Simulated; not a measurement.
# CoSi2: relaxing cell and atoms, part 4 of 4

Aim: for CoSi2, 4 runs in a chain (relaxing cell and atoms).

DFT r2SCAN, scalar-relativistic, plane waves, PAW.

### Step 5. Relaxing cell and atoms

It takes the final geometry of step 2: the cell is strained.

The input, input.yaml:

```yaml
crystal:
  lattice:
    - [5.394705787, 0.0, 0.0]
    - [0.0, 5.394705787, 0.0]
    - [0.0, 0.0, 5.2512012981]
  atoms:
    - { symbol: Co, position: [0.0, 0.0, 0.0] }
    - { symbol: Co, position: [0.0, 0.5, 0.5] }
    - { symbol: Co, position: [0.5, 0.0, 0.5] }
    - { symbol: Co, position: [0.5, 0.5, 0.0] }
    - { symbol: Si, position: [0.25, 0.25, 0.25] }
    - { symbol: Si, position: [0.75, 0.75, 0.75] }
    - { symbol: Si, position: [0.25, 0.75, 0.75] }
    - { symbol: Si, position: [0.75, 0.25, 0.25] }
    - { symbol: Si, position: [0.75, 0.25, 0.75] }
    - { symbol: Si, position: [0.25, 0.75, 0.25] }
    - { symbol: Si, position: [0.75, 0.75, 0.25] }
    - { symbol: Si, position: [0.25, 0.25, 0.75] }
scf:
  occupations: { method: methfessel_paxton, width: 0.1 }
output:
  forces: true
  stress: true
  eigenvalues: true
  write_density: true
  write_potential: true
  elf: true
  volumetric_format: npy
kpoints:
  mp_grid: { grid: [10, 10, 10] }
hamiltonian:
  xc: r2scan
relax:
  f_tol: 0.005
  adjacent_minimum: "off"
  cell: { stress_tol: 0.03, fix: [a, b, angles] }
```

Run with:

```bash
dft run input.yaml --threads 4 --pin off --max-ram 10240MiB --backend cpu --events-out ev --progress --plain --runs-dir out
```

Standard output:

```text
Warning: RAYON_NUM_THREADS=4 ignored (pool sized by the plan → 4); use --threads N
Engine: dft, x86_64-unknown-linux-gnu
Pseudopotentials: kind: paw
Pseudopotential: Co, paw, valence charge 17, recommended cutoff 500 eV (meta_gga), Co.paw
Pseudopotential: Si, paw, valence charge 4, recommended cutoff 500 eV (meta_gga), Si.paw
Functional definition: r2SCAN
  parameter k0 = 0.174
  parameter k1 = 0.065
  parameter a1 = 4.9479
  exchange = r2scan_x(k0 = k0, k1 = k1, a1 = a1)
  correlation = r2scan_c
Crystal: 12 atoms, lattice volume = 152.825 Å³
Basis set: ecut = 500 eV, 3871 PW (Γ), exchange–correlation on 160×160×160 points (64 copies of the dense FFT grid, shifted against one another)
Bands: 62, of which v1, the nominal top of the filled ones, is band 50 counted from 1 (49 counted from 0)
Symmetry: 64 space group operations
Space group: I4/mmm (ITA 139), of the structure as read, at distance tolerance 5.3e-5 Å
k-points: 126 of 1000
Non-local potential: Co, projectors of the file, l = 0: 3, l = 1: 2, l = 2: 3, l = 3: 1
Non-local potential: Si, projectors of the file, l = 0: 2, l = 1: 2, l = 2: 2
PAW form: soft (Blöchl's): semilocal exchange-correlation on the pseudo side does not see the compensation charge
PAW frozen core: Co, regenerated for the run's functional (the file was generated under x = pbe(κ = 0.804, μ = 0.2195149727645171), c = pbe(β = 0.06672455060314922))
PAW frozen core: Si, regenerated for the run's functional (the file was generated under x = pbe(κ = 0.804, μ = 0.2195149727645171), c = pbe(β = 0.06672455060314922))
PAW one-centre angular grid: Co, 590 points (default); XC on 160 Gauss nodes
PAW one-centre angular grid: Si, 302 points (default); XC on 160 Gauss nodes
Initial density: superposition of atomic densities (neutral atoms: chi_scale 0, normalization atom), corrected by the library's trained network
Initial wavefunctions: pseudopotential atomic-orbital guess
Functional: x = r2scan, c = r2scan; τ floored in thin density (d = 2e-4 eV/Å³)
SCF iter   1: F=—  HF=-25643.221720 eV  |F-HF|=—  |Δ(HF+E_count)|=         —  Δρ=1.83e-2  dr2=3.98e-1  dr2_τ=2.65e-1  ethr=1.77e-3  ⟨swp⟩=7.8  Hψ=33061  notcnv=0  defer=97
preconditioner: auto → Kerker (q_TF=auto, 2.542 Å⁻¹)  [metal: Δε(μ)=0.003 eV  Ē_g=7.535 eV  σ=0.100 eV  W_gap=0.02  n_scr=32 (ndim 8)  ℏωp=24.8 eV  f_vac=0.003  D(μ)=3.18/eV (n_scr^D=18)]
SCF iter   2: F=—  HF=-25643.569719 eV  |F-HF|=—  |Δ(HF+E_count)|=   3.48e-1  S|Δr|=    0.00e0  Δρ=1.93e-2  dr2=3.48e-1  dr2_τ=1.96e-3  ethr=3.98e-4  ⟨swp⟩=2.2  Hψ=14262  notcnv=0  defer=627
SCF iter   3: F=—  HF=-25643.527841 eV  |F-HF|=—  |Δ(HF+E_count)|=   4.19e-2  S|Δr|=    0.00e0  Δρ=6.00e-3  dr2=4.60e-2  dr2_τ=2.73e-4  ethr=3.48e-4  ⟨swp⟩=2.0  Hψ=10872  notcnv=0  defer=627
SCF iter   4: F=—  HF=-25643.525490 eV  |F-HF|=—  |Δ(HF+E_count)|=   2.35e-3  S|Δr|=    0.00e0  Δρ=1.43e-3  dr2=2.35e-3  dr2_τ=1.08e-4  ethr=4.60e-5  ⟨swp⟩=2.0  Hψ=8903  notcnv=0  defer=627
SCF iter   5: F=—  HF=-25643.525637 eV  |F-HF|=—  |Δ(HF+E_count)|=   1.48e-4  S|Δr|=    0.00e0  Δρ=1.70e-3  dr2=3.01e-3  dr2_τ=1.25e-4  ethr=2.35e-6  ⟨swp⟩=2.0  Hψ=11230  notcnv=0  defer=627
SCF iter   6: F=—  HF=-25643.525367 eV  |F-HF|=—  |Δ(HF+E_count)|=   2.71e-4  S|Δr|=    0.00e0  Δρ=1.92e-4  dr2=3.30e-5  dr2_τ=7.52e-6  ethr=2.35e-6  ⟨swp⟩=2.0  Hψ=9315  notcnv=0  defer=627
SCF iter   7: F=—  HF=-25643.525398 eV  |F-HF|=—  |Δ(HF+E_count)|=   3.12e-5  S|Δr|=    0.00e0  Δρ=9.17e-5  dr2=1.06e-5  dr2_τ=3.66e-7  ethr=3.30e-8  ⟨swp⟩=2.0  Hψ=12077  notcnv=0  defer=627
SCF iter   8: F=—  HF=-25643.525400 eV  |F-HF|=—  |Δ(HF+E_count)|=   1.82e-6  S|Δr|=    0.00e0  Δρ=3.74e-5  dr2=1.58e-6  dr2_τ=6.17e-8  ethr=1.06e-8  ⟨swp⟩=2.4  Hψ=12115  notcnv=0  defer=627
SCF iter   9: F=-25643.525400 eV  HF=-25643.525400 eV  |F-HF|=3.72e-8  |Δ(HF+E_count)|=   6.97e-8  S|Δr|=    0.00e0  Δρ=6.99e-6  dr2=5.80e-8  dr2_τ=3.66e-9  ethr=1.00e-10  ⟨swp⟩=14.5  Hψ=57886  notcnv=0
SCF 1 converged in 9 iterations: F = -25643.525400 eV  dr2 = 5.80e-8
relax step   1: F+E_penalty+E_count = -25643.52539952 eV  Δ(F+E_penalty+E_count) = +0.000e0 eV  max|allowed force component| = 7.806e-18 eV/Å  Δτ_max = 0.0000 Å  P = -3.300 GPa  Ω = 152.825 Å³  fix = [a, b, alpha, beta, gamma]  reactions: a -4.305, b -4.305 GPa  (9 SCF iters, dr2 threshold 1.00e-7 eV, accepted)
[... 12 lines left out ...]
relax step   2: F+E_penalty+E_count = -25643.52782968 eV  Δ(F+E_penalty+E_count) = -2.430e-3 eV  max|allowed force component| = 1.447e-17 eV/Å  Δτ_max = 0.0000 Å  P = -2.812 GPa  Ω = 152.427 Å³  energy of the carried Pulay correction = +1.212e-4 eV  fix = [a, b, alpha, beta, gamma]  reactions: a -3.934, b -3.934 GPa  (5 SCF iters, dr2 threshold 1.20e-6 eV, accepted)
[... 10 lines left out ...]
relax step   3: F+E_penalty+E_count = -25643.52847194 eV  Δ(F+E_penalty+E_count) = -6.423e-4 eV  max|allowed force component| = 3.260e-17 eV/Å  Δτ_max = 0.0000 Å  P = -2.421 GPa  Ω = 152.114 Å³  energy of the carried Pulay correction = +2.170e-4 eV  fix = [a, b, alpha, beta, gamma]  reactions: a -3.636, b -3.636 GPa  (5 SCF iters, dr2 threshold 8.10e-7 eV, accepted)
[... 12 lines left out ...]
relax step   4: F+E_penalty+E_count = -25643.52825089 eV  Δ(F+E_penalty+E_count) = +2.210e-4 eV  max|allowed force component| = 3.759e-17 eV/Å  Δτ_max = 0.0000 Å  P = -2.421 GPa  Ω = 152.114 Å³  fix = [a, b, alpha, beta, gamma]  reactions: a -3.636, b -3.636 GPa  stress off target by 9.77e-3 GPa on what of the cell is left free  SCF on the basis re-selected at this cell (its energy is not comparable with the rows above)  (7 SCF iters)
basis re-selected at this cell: Δ(F+E_penalty+E_count) = +2.210e-4 eV, ΔP = -0.000 GPa vs the last step (what re-selecting the basis moved, of the pressure what is left beyond the Pulay correction that the steps carried, after the strain that the cell walked since its last selection, with what the two solves' SCF thresholds leave and, on support functions, any second-order correction that the steps lacked; it is no measure of the basis error at this ecutwfc). This SCF's stress stands 9.77e-3 GPa from its target on what of the cell is left free (relax.cell.stress_tol is 3.00e-2 GPa) and its largest allowed force component is 3.76e-17 eV/Å (relax.f_tol is 5.00e-3 eV/Å): within both
SCF converged after 7 iterations
Stability not checked: this state was not tested for a lower state beside it, because cold or Methfessel-Paxton smearing, or corrected tetrahedra, fill the levels in a way that the test cannot read (fill_not_monotonic; see scf.lower_state_search)
Free energy (F): -25643.528251 eV
Harris-Foulkes:  -25643.528251 eV  (|F-HF|=2.55e-11)
Internal energy: -25643.528890 eV  (E = F + TS)
E sigma→0 (E₀):  -25643.528411 eV
Entropy (-TS):   0.000640 eV (0.053 meV/atom)
Fermi energy:    12.932524 eV
--- Per-component energies (eV) ---
  E_band       = -1220.342077
  E_kinetic    = 2197.404109
  E_local      = -16355.452131  (includes V_loc(G=0)·N_el)
  E_nonlocal   = 2006.744728
  E_hartree    = 7133.697390
  E_xc         = -1062.340502
  E_vxc        = -1351.292458  (∫ρ·V_xc dr)
  E_paw        = -10255.938512  (= ΣΔE_a)
  E_vpaw       = -2063.613115  (= ΣTr[D̂ρ^β])
  E_aug_tail   = 0.000198  (compensation charges beyond the density's cutoff)
  E_vtau       = 78.471316  (kinetic-family band-sum trace: ∫τ·v_τ [+ j·A + Jᵃ·Aᵃ] dr)
  E_ewald      = -9305.851880
  E_core_change = -1.792289  (= ΣΔE_core)
  E_smearing   = 0.000640  (= −TS)
  E_closure    = -0.000000  (closes the sum)
  Σ components = -25643.528251   (vs F -25643.528251, Δ=0.00e0)
--- Forces (eV/Å), atoms counted from 1 ---
  atom   1  Co    -0.00000000    -0.00000000     0.00000000
  atom   2  Co    -0.00000000    -0.00000000     0.00000000
  atom   3  Co     0.00000000    -0.00000000     0.00000000
  atom   4  Co     0.00000000     0.00000000    -0.00000000
  atom   5  Si    -0.00000000     0.00000000     0.00000000
  atom   6  Si     0.00000000    -0.00000000    -0.00000000
  atom   7  Si    -0.00000000     0.00000000     0.00000000
  atom   8  Si     0.00000000    -0.00000000    -0.00000000
  atom   9  Si    -0.00000000     0.00000000     0.00000000
  atom  10  Si     0.00000000    -0.00000000    -0.00000000
  atom  11  Si    -0.00000000     0.00000000     0.00000000
  atom  12  Si     0.00000000    -0.00000000    -0.00000000
  max |Σ_I F_I| component: 1.57e-17 eV/Å
--- Stress (GPa, compression-positive) ---
       -3.636449       0.000000      -0.000000
        0.000000      -3.636449      -0.000000
       -0.000000      -0.000000       0.009770
  P = ⅓ Tr σ = -2.4210 GPa (-24.210 kbar)
--- Band table (eV; the first three rows and the last of 126) ---
  k-point 0: bands = ["-85.2617", "-85.2616", "-85.2616", "-85.2616", "-47.1416", "-47.1416", "-47.1399", "-47.1399", "-47.1396", "-47.1396", "-47.1387", "-47.1387", "-47.1062", "-47.1044", "-47.1044", "-47.1032", "-0.9340", "3.2698", "3.2698", "3.7768", "5.2871", "5.2871", "5.3127", "6.0065", "6.4222", "6.4222", "8.5466", "8.7053", "8.7053", "8.8821", "8.8821", "8.8924", "8.8924", "9.2767", "9.2767", "10.8189", "10.8559", "10.8559", "10.8714", "10.8714", "10.9807", "10.9862", "10.9940", "10.9940", "11.0417", "11.0417", "11.4938", "11.5433", "11.5433", "14.3073", "14.6757", "14.9040", "14.9040", "16.0172", "16.1836", "16.1836", "16.3622", "16.3955", "16.3955", "16.7562", "16.7910", "16.7910"]
[... 3 lines left out ...]
--- Relaxed structure (3 steps of the walk, 3 accepted, 1 SCFs on fresh bases) ---
  F+E_penalty+E_count = -25643.52825089 eV   max|allowed force component| = 3.759e-17 eV/Å   (the final SCF, on the basis selected at the relaxed cell)
  cell:  # Å, volume = 152.1139 Å³
    - [5.394705787, -6.318875169809252e-128, 7.293905231634394e-128]
    - [-6.318875169809252e-128, 5.394705787, 1.736751368754446e-128]
    - [7.099880166380037e-128, 1.6905520712654017e-128, 5.226771038286255]
  atoms:
    - { symbol: Co, position: [-2.9430725218354453e-36, 1.9175003597348413e-36, -1.9922869317738215e-37] }
    - { symbol: Co, position: [-3.3614362366866836e-36, 0.5, 0.49999999999999994] }
    - { symbol: Co, position: [0.5, 1.778045788117762e-36, 0.49999999999999994] }
    - { symbol: Co, position: [0.5, 0.5, -1.9922869317738215e-37] }
    - { symbol: Si, position: [0.25, 0.25, 0.24999999999999997] }
    - { symbol: Si, position: [0.75, 0.75, 0.7499999999999999] }
    - { symbol: Si, position: [0.25, 0.75, 0.7499999999999999] }
    - { symbol: Si, position: [0.75, 0.25, 0.24999999999999997] }
    - { symbol: Si, position: [0.75, 0.25, 0.7499999999999999] }
    - { symbol: Si, position: [0.25, 0.75, 0.24999999999999997] }
    - { symbol: Si, position: [0.75, 0.75, 0.24999999999999997] }
    - { symbol: Si, position: [0.25, 0.25, 0.7499999999999999] }
```

It took 5.7 min on 4 threads of Intel Xeon Platinum 8375C at 2.90GHz (Ice Lake), shared host; peak memory 1.6 GiB.

Step by step:

| step | energy from step 1 (eV/cell) | largest force component (eV/Å) | pressure (GPa) | volume (Å³) |
| --- | --- | --- | --- | --- |
| 1 | 0.0000 | 0.0000 | -3.30 | 152.82 |
| 2 | -0.0024 | 0.0000 | -2.81 | 152.43 |
| 3 | -0.0031 | 0.0000 | -2.42 | 152.11 |
| 4 | -0.0029 | 0.0000 | -2.42 | 152.11 |

Step 1 is the start. Step 4 repeats the geometry before it on a plane-wave basis chosen anew for that cell, so its energy need not be comparable with the rows above.

|  | before | after | change |
| --- | --- | --- | --- |
| a (Å) | 5.395 | 5.395 | 0.0 % |
| b (Å) | 5.395 | 5.395 | 0.0 % |
| c (Å) | 5.251 | 5.227 | -0.5 % |
| volume (Å³/atom) | 12.74 | 12.68 | -0.5 % |
| shortest distance (Å) | 2.315 | 2.312 | -0.1 % |
| space group (0.01 Å) | I4/mmm | I4/mmm | same |

The run keeps the 64 symmetry operations of the start, so it could not have lowered the symmetry.

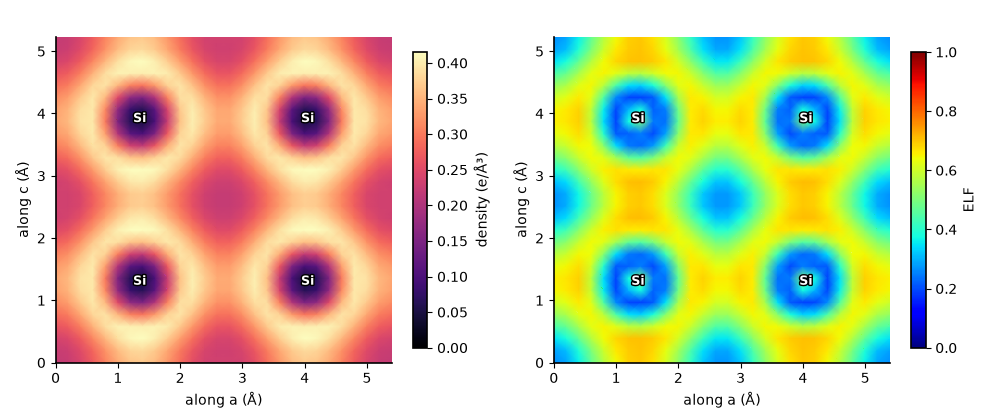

Density (left) and ELF (right) in a lattice plane of the grid's cell (edges 5.39 and 5.23 Å, at 0.250 of the third edge), which holds Si. Only atoms in the plane are labelled. Both are smooth fields of the valence electrons: close to the nuclei they are not physical.

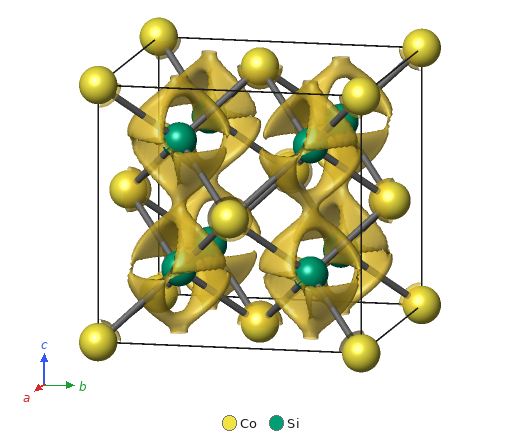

Surface of ELF = 0.69, drawn in one cell.

The highest ELF values outside the cores: 0.75 on the Si–Co line, 0.8 Å from Si.

### Step 6. The runs side by side

This closing draws on all 4 parts.

```
step  volume (Å³/atom)  pressure (GPa)  energy above the lowest (meV/atom)  gap on the mesh (eV)     time
   2             12.51             0.0                                 0.0                  0.00  3.4 min
   3             12.56            -0.8                                 0.4                  0.00  5.5 min
   4             12.62            -1.6                                 1.8                  0.00  5.1 min
   5             12.68            -2.4                                 4.2                  0.00  5.7 min
```

| quantity | value |
| --- | --- |
| relaxed cell, step 2 | a = 5.315 Å, b = 5.315 Å, c = 5.315 Å, α = 90.00°, β = 90.00°, γ = 90.00° |

What this shows: The final runs have no spin polarisation, so no magnetic state was tried and one may lie lower.
